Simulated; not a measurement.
Single-point calculation, with input and output: MnAt2

MnAt2 (P-3m1, 3 atoms in the cell), computed with DFT PBE, scalar-relativistic, plane waves, PAW, spin-polarised.

The structure was built on a prototype by a generator; it need not be a known phase. Figures and captions count atoms from 1; the log counts them from 0 in places.

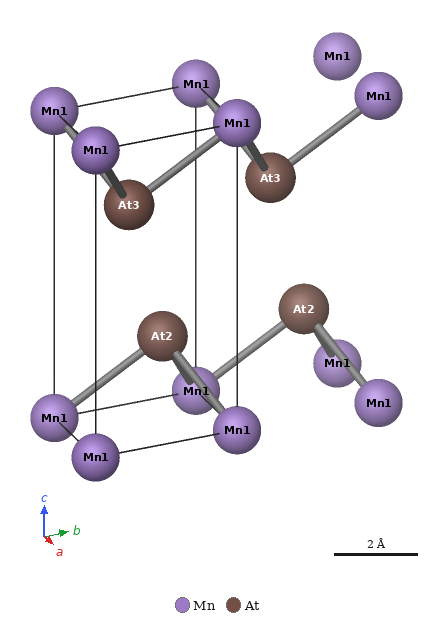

Fig. 1: The structure (ball-and-stick view of the cell of the calculation, repeated 1 × 2 × 1, seen slightly off an axis; atoms are numbered from 1 in the order of the input). Near neighbours in the crystal (not all of them lie inside the picture): Mn has 6 At at 3.27 Å; At has 3 Mn at 3.27 Å.

The input:
```yaml
crystal:
  lattice:
    - [4.6179607067, 0.0, 0.0]
    - [-2.3089803534, 3.9992712856, 0.0]
    - [0.0, 0.0, 7.5707879464]
  atoms:
    - { symbol: Mn, position: [0.0, 0.0, 0.0], spin: 5.0 }
    - { symbol: At, position: [0.3333333333, 0.6666666667, 0.25] }
    - { symbol: At, position: [0.6666666667, 0.3333333333, 0.75] }
basis:
  ecutwfc: 600
  ecutrho_ratio: 5
kpoints:
  mp_grid: { grid: [6, 6, 4] }
hamiltonian:
  xc: pbe
scf:
  occupations: { method: gaussian, width: 0.05 }
output:
  forces: true
  stress: true
  eigenvalues: true
  populations: true
magnetization:
  spin_polarized: true
```

Launched with:
```bash
dft run input.yaml --threads 2 --pin off --max-ram 3072MiB --backend cpu --events-out ev --progress --plain --runs-dir out
```

The program's output:
```
Warning: basis.ecutwfc = 600 eV is below the records' recommended 620 eV, and the density's cutoff is lower with it unless basis.ecutrho_ratio is high enough to keep the records' density cutoff: compare with a run at a higher cutoff
Engine: dft, aarch64-unknown-linux-gnu
Pseudopotentials: kind: paw
Pseudopotential: Mn, paw, valence charge 15, recommended cutoff 420 eV (normal), Mn.paw
Pseudopotential: At, paw, valence charge 25, recommended cutoff 620 eV (normal), At.paw
Functional definition: PBE
  parameter kappa = 0.804
  parameter beta = 0.06672455060314922
  exchange = pbe_x(kappa = kappa, mu = beta*pi^2/3)
  correlation = pbe_c(beta = beta)
Crystal: 3 atoms, lattice volume = 139.821 Å³
Basis set: ecut = 600 eV, 4657 PW (Γ), exchange–correlation on 90×90×144 points (8 copies of the dense FFT grid, shifted against one another)
Bands: 42, of which v1, the nominal top of the filled ones, is band 33 counted from 1 (32 counted from 0)
Symmetry: 12 space group operations
Space group: P-3m1 (ITA 164), of the structure as read, at distance tolerance 5.2e-5 Å
Magnetic group: BNS 164.85 (UNI 1315), of the structure as read, at distance tolerance 5.2e-5 Å
k-points: 24 of 144
Non-local potential: Mn, projectors of the file, l = 0: 3, l = 1: 2, l = 2: 3, l = 3: 1
Non-local potential: At, projectors of the file, l = 0: 3, l = 1: 3, l = 2: 3, l = 3: 2
PAW form: soft (Blöchl's): semilocal exchange-correlation on the pseudo side does not see the compensation charge
PAW one-centre angular grid: Mn, 590 points (default); XC on 64 Gauss nodes
PAW one-centre angular grid: At, 590 points (default); XC on 64 Gauss nodes
Initial density: superposition of atomic densities (chi_scale 0.1, normalization cell, long waves kept (reshape's long-wave potential 0.10 eV rms))
Starting moments: Σ|m| = 5 μB on 1 of 3 sites
Initial wavefunctions: pseudopotential atomic-orbital guess
Functional: x = pbe(κ = 0.804, μ = 0.2195149727645171), c = pbe(β = 0.06672455060314922)
SCF iter   1: F=—  HF=-39408.947265 eV  |F-HF|=—  |Δ(HF+E_count)|=         —  Δρ=3.43e-2 (↑2.53e-2 ↓3.43e-2)  dr2=6.47e0  dr2_m=5.95e-2  M=5.000 μB ∫|m|=5.000 μB  β_m=0.30  ethr=3.10e-3  ⟨swp⟩=7.2  Hψ=8033  notcnv=0  defer=11
Mixer restart at iter 1: flushing history
preconditioner: auto → Resta (q_TF=auto, 2.401 Å⁻¹)  ε∞=3.7  [insulator: Δε(μ)=0.304 eV  Ē_g=8.718 eV  σ=0.050 eV  W_gap=1.00  n_scr=34 (ndim 8)  ℏωp=14.4 eV  f_vac=0.211  D(μ)=0.00/eV (n_scr^D=0)  ε∞_Penn≈3.7]
spin=Collinear: Resta preconditioning applied to the charge; magnetization (m = ρ↑ − ρ↓) channel mixes plain (no charge-response kernel on spin).
SCF iter   2: F=—  HF=-39408.408638 eV  |F-HF|=—  |Δ(HF+E_count)|=   5.39e-1  Δρ=9.40e-3 (↑6.51e-3 ↓9.40e-3)  dr2=4.83e-1  dr2_m=5.07e-3  M=5.000 μB ∫|m|=5.001 μB  β_m=0.34  ethr=3.10e-3  ⟨swp⟩=3.4  Hψ=4067  notcnv=0  defer=202
SCF iter   3: F=—  HF=-39408.369901 eV  |F-HF|=—  |Δ(HF+E_count)|=   3.87e-2  Δρ=4.36e-3 (↑3.18e-3 ↓4.36e-3)  dr2=7.03e-2  dr2_m=1.48e-3  M=5.000 μB ∫|m|=5.001 μB  β_m=0.51  ethr=7.43e-4  ⟨swp⟩=2.6  Hψ=2528  notcnv=0  defer=202
SCF iter   4: F=—  HF=-39408.376818 eV  |F-HF|=—  |Δ(HF+E_count)|=   6.92e-3  Δρ=1.33e-3 (↑1.13e-3 ↓1.33e-3)  dr2=7.81e-3  dr2_m=6.58e-5  M=5.000 μB ∫|m|=5.003 μB  β_m=0.70  ethr=1.08e-4  ⟨swp⟩=2.4  Hψ=3279  notcnv=0  defer=202
SCF iter   5: F=—  HF=-39408.380696 eV  |F-HF|=—  |Δ(HF+E_count)|=   3.88e-3  Δρ=3.20e-4 (↑2.65e-4 ↓3.20e-4)  dr2=5.90e-4  dr2_m=5.22e-6  M=5.000 μB ∫|m|=5.004 μB  β_m=0.80  ethr=1.20e-5  ⟨swp⟩=2.0  Hψ=2834  notcnv=0  defer=203
SCF iter   6: F=—  HF=-39408.381038 eV  |F-HF|=—  |Δ(HF+E_count)|=   3.42e-4  Δρ=1.12e-4 (↑7.84e-5 ↓1.12e-4)  dr2=4.56e-5  dr2_m=8.17e-7  M=5.000 μB ∫|m|=5.005 μB  β_m=0.90  ethr=9.07e-7  ⟨swp⟩=2.0  Hψ=2567  notcnv=0  defer=203
SCF iter   7: F=—  HF=-39408.381079 eV  |F-HF|=—  |Δ(HF+E_count)|=   4.19e-5  Δρ=5.13e-5 (↑1.99e-5 ↓5.13e-5)  dr2=1.08e-5  dr2_m=7.76e-7  M=5.000 μB ∫|m|=5.005 μB  β_m=0.95  ethr=7.02e-8  ⟨swp⟩=3.0  Hψ=3228  notcnv=0  defer=203
SCF iter   8: F=—  HF=-39408.381086 eV  |F-HF|=—  |Δ(HF+E_count)|=   6.61e-6  Δρ=9.65e-6 (↑9.65e-6 ↓9.52e-6)  dr2=4.92e-7  dr2_m=5.50e-8  M=5.000 μB ∫|m|=5.005 μB  β_m=0.98  ethr=1.66e-8  ⟨swp⟩=2.0  Hψ=2424  notcnv=0  defer=203
SCF iter   9: F=—  HF=-39408.381087 eV  |F-HF|=—  |Δ(HF+E_count)|=   1.12e-6  Δρ=3.92e-6 (↑2.53e-6 ↓3.92e-6)  dr2=6.85e-8  dr2_m=1.37e-9  M=5.000 μB ∫|m|=5.005 μB  β_m=0.99  ethr=7.57e-10  ⟨swp⟩=2.1  Hψ=2576  notcnv=0  defer=203
SCF iter  10: F=-39408.381087 eV  HF=-39408.381087 eV  |F-HF|=1.49e-8  |Δ(HF+E_count)|=   1.29e-7  Δρ=1.53e-6 (↑1.53e-6 ↓8.27e-7)  dr2=8.52e-9  dr2_m=3.32e-10  M=5.000 μB ∫|m|=5.005 μB  ethr=1.05e-10  ⟨swp⟩=10.0  Hψ=9791  notcnv=0
SCF 1 converged in 10 iterations: F = -39408.381087 eV  dr2 = 8.52e-9
  greatest PAW one-centre occupation: 1.004 electrons in one spin orbital (limit 2), on the Mn atom at site 0 (counted from 0), in its partial waves of l = 1
```

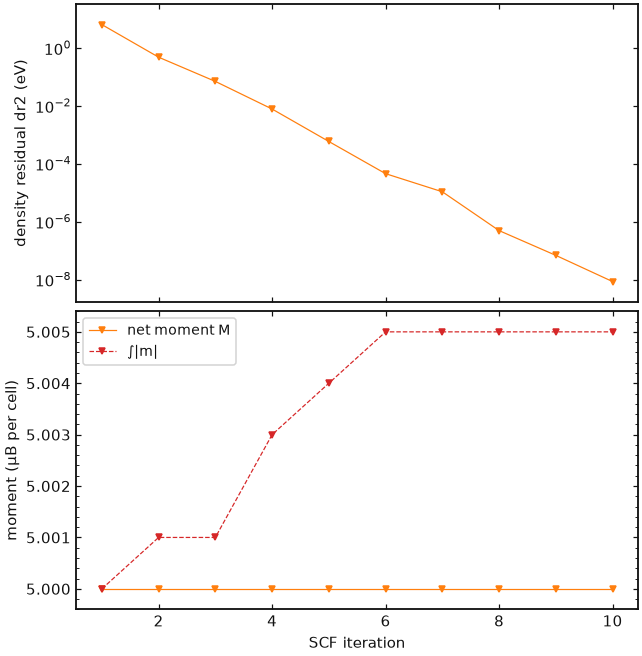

Fig. 2: Convergence of the self-consistent field: density residual dr2 and magnetic moment against the SCF iteration. The residual falls at every step. The net moment stays at 5.0 μB per cell.

```
SCF converged after 10 iterations
Magnetization: 5.0000 μB (35.0000 up, 30.0000 down)
Absolute magnetization: 5.0054 μB (∫|ρ↑−ρ↓|, with the PAW one-centre terms)
Spin contamination: 0.0179 ħ² per cell (⟨S²⟩ above its minimum at these occupations)
Per-site moments (μB) at R_I (Å): [(4.663436822326269, 1.3487439426239265), (0.06868533608971705, 1.3487439426239267), (0.06868533608971795, 1.3487439426239265)]
Free energy (F): -39408.381087 eV
Harris-Foulkes:  -39408.381087 eV  (|F-HF|=1.49e-8)
Internal energy: -39408.381087 eV  (E = F + TS)
E sigma→0 (E₀):  -39408.381087 eV
Fermi energy:    5.577205 eV
--- Per-component energies (eV) ---
  E_band       = -2933.898439
  E_kinetic    = 2039.365616
  E_local      = -20364.264876  (includes V_loc(G=0)·N_el)
  E_nonlocal   = 4270.184782
  E_hartree    = 7005.532625
  E_xc         = -625.322783
  E_vxc        = -743.057639  (∫ρ·V_xc dr)
  E_paw        = -23738.924701  (= ΣΔE_a)
  E_vpaw       = -2147.184835  (= ΣTr[D̂ρ^β])
  E_aug_tail   = -0.000109  (compensation charges beyond the density's cutoff)
  E_ewald      = -7994.951641
  E_smearing   = -0.000000  (= −TS)
  E_closure    = -0.000000  (closes the sum)
  Σ components = -39408.381087   (vs F -39408.381087, Δ=0.00e0)
--- Forces (eV/Å), atoms counted from 1 ---
  atom   1  Mn     0.00000000     0.00000000     0.00000000
  atom   2  At    -0.00000000    -0.00000000    -0.91279245
  atom   3  At     0.00000000     0.00000000     0.91279245
  max |Σ_I F_I| component: 1.11e-16 eV/Å
--- Stress (GPa, compression-positive) ---
       -3.999602       0.000000      -0.000000
        0.000000      -3.999602      -0.000000
       -0.000000      -0.000000      -3.837308
  P = ⅓ Tr σ = -3.9455 GPa (-39.455 kbar)
--- Band table (eV; the first three rows and the last of 48) ---
  k-point 0 ↑: bands = ["-175.3639", "-175.3639", "-105.7203", "-105.7203", "-105.7203", "-105.7203", "-105.7158", "-105.7158", "-76.7162", "-45.4615", "-45.4615", "-45.4574", "-28.7370", "-28.7370", "-28.7370", "-28.7370", "-28.7328", "-28.7328", "-28.7320", "-28.7320", "-28.7319", "-28.7315", "-8.9178", "-8.6980", "1.4587", "2.0056", "2.0056", "2.2682", "2.2682", "2.4540", "4.5228", "4.5228", "4.5353", "4.7838", "4.7838", "6.2629", "8.5490", "10.5713", "10.5713", "12.1209", "12.7115", "13.3316"]
  k-point 1 ↑: bands = ["-175.3639", "-175.3639", "-105.7203", "-105.7203", "-105.7203", "-105.7203", "-105.7158", "-105.7158", "-76.7162", "-45.4615", "-45.4615", "-45.4574", "-28.7370", "-28.7370", "-28.7370", "-28.7370", "-28.7327", "-28.7327", "-28.7321", "-28.7321", "-28.7318", "-28.7316", "-8.8900", "-8.7285", "1.5892", "2.0081", "2.0081", "2.2681", "2.2681", "2.4882", "3.9684", "4.4667", "4.4667", "4.8439", "4.8439", "6.8789", "8.4732", "10.5039", "10.5039", "12.0249", "12.3689", "13.0424"]
  k-point 2 ↑: bands = ["-175.3639", "-175.3639", "-105.7203", "-105.7203", "-105.7203", "-105.7203", "-105.7158", "-105.7158", "-76.7162", "-45.4615", "-45.4615", "-45.4574", "-28.7370", "-28.7370", "-28.7370", "-28.7370", "-28.7324", "-28.7324", "-28.7324", "-28.7324", "-28.7317", "-28.7317", "-8.8419", "-8.7792", "1.7431", "2.0107", "2.0107", "2.2680", "2.2680", "2.5693", "3.4665", "4.4244", "4.4244", "4.8902", "4.8902", "7.4691", "8.2899", "10.4410", "10.4410", "11.8383", "12.2522", "12.8581"]
  k-point 23 ↓: bands = ["-175.3572", "-175.3572", "-105.7137", "-105.7137", "-105.7137", "-105.7137", "-105.7089", "-105.7089", "-71.8521", "-40.6818", "-40.6818", "-40.6788", "-28.7229", "-28.7229", "-28.7228", "-28.7228", "-28.7191", "-28.7190", "-28.7190", "-28.7189", "-28.7163", "-28.7163", "-8.5985", "-8.5985", "2.4736", "2.7026", "2.7026", "3.1079", "3.9572", "3.9572", "6.5908", "6.6486", "6.6486", "6.9451", "6.9451", "8.9214", "10.0445", "10.0445", "11.6940", "12.1914", "13.2093", "13.2093"]
--- Löwdin populations: 3 sites ---
  site symbol       q [e]    m [muB]
     0     Mn     14.0054     4.7565
     1     At     25.4094     0.1076
     2     At     25.4094     0.1076
  spilling = 0.002703 (of n_electrons = 65.000000)
```

File populations.tsv:
```
# site	symbol	l	j	q_up	q_dn
# orbitals = lowdin
# n_electrons = 65.000000
# spilling = 0.002703
0	Mn	0_3S	-	0.999950	0.999968
0	Mn	0_4S	-	0.386166	0.283384
0	Mn	1_3P	-	2.999952	2.999745
0	Mn	2_3D	-	4.994878	0.341395
1	At	0_5S	-	0.999424	0.999229
1	At	0_6S	-	0.991946	0.988355
1	At	1_5P	-	2.999838	2.999765
1	At	1_6P	-	2.767437	2.663807
1	At	2_5D	-	4.999873	4.999773
2	At	0_5S	-	0.999424	0.999229
2	At	0_6S	-	0.991946	0.988355
2	At	1_5P	-	2.999838	2.999765
2	At	1_6P	-	2.767437	2.663807
2	At	2_5D	-	4.999873	4.999773
```

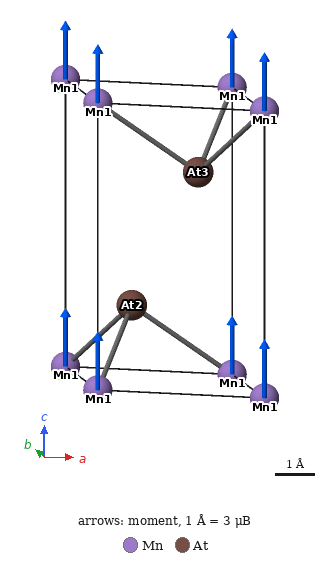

Fig. 3: Magnetic moments of the sites as blue arrows (ball-and-stick view of the cell of the calculation, seen slightly off an axis; atoms are numbered from 1 in the order of the input); small moments hardly show. The run is collinear, so the axis drawn is arbitrary. Site moments: Mn1 (4.66 μB); At2, At3 (0.07 μB). They are counted near the atoms and needn't add up to the moment of the cell.

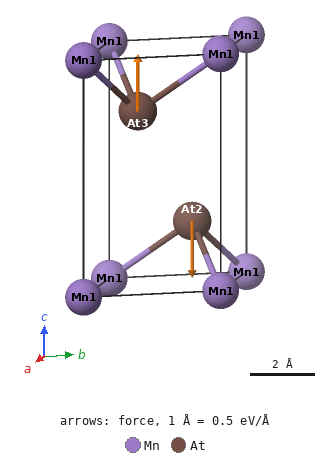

Fig. 4: Forces on the atoms as orange arrows (ball-and-stick view of the cell of the calculation, seen slightly off an axis; atoms are numbered from 1 in the order of the input). The largest act on At2, At3 (0.91 eV/Å). The geometry is not a stationary point of this energy.

Summary:

| quantity | value |
| --- | --- |
| outcome | converged |
| space group (tolerance 0.01 Å) | P-3m1 (164) |
| electrons treated | 65 |
| free energy | −39408.3811 eV |
| Fermi energy | 5.577 eV |
| gap on the k-point mesh | 1.37 eV |
| net moment of the cell | 5.00 μB |
| integrated absolute moment | 5.01 μB |
| pressure | −3.95 GPa |
| largest force (length of the vector) | 0.913 eV/Å |
| hardware | 2 threads of Arm Neoverse N1, 54 GiB of memory available, shared host |
| wall time | 35 s (CPU time 68 s) |
| peak memory | 0.81 GiB |

Remarks:

Warnings of the run: the cutoff is below the recommended one. Spin–orbit coupling is left out, which matters for At.
